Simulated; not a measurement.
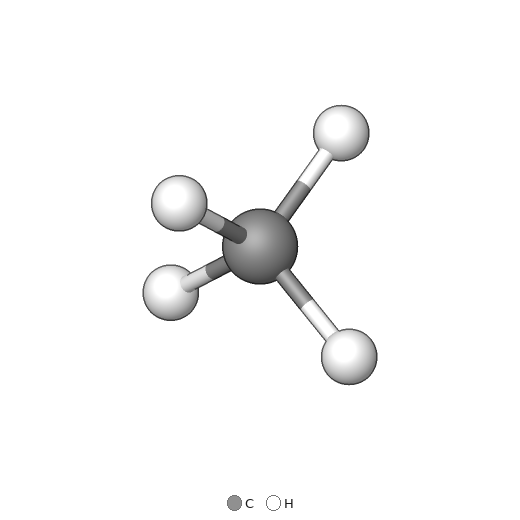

Sticks follow a distance rule. Harmonic vibrations computed with RKS PBE0-D4/def2-TZVP at a stationary point of the same level.

> Is this a minimum or a saddle point?

A minimum: no imaginary frequency, and the lowest mode lies at 1326 cm⁻¹.

> List the wavenumbers.

9 modes: 1326, 1326, 1326, 1551, 1551, 3047, 3168, 3168, 3168 cm⁻¹.

A run of the PBE0-D4/def2-TZVP vibrational analysis behind this (5 atoms in its input) needed 0.9 s on 8 threads of Arm Neoverse V2. The host was shared, and the program was a development build.
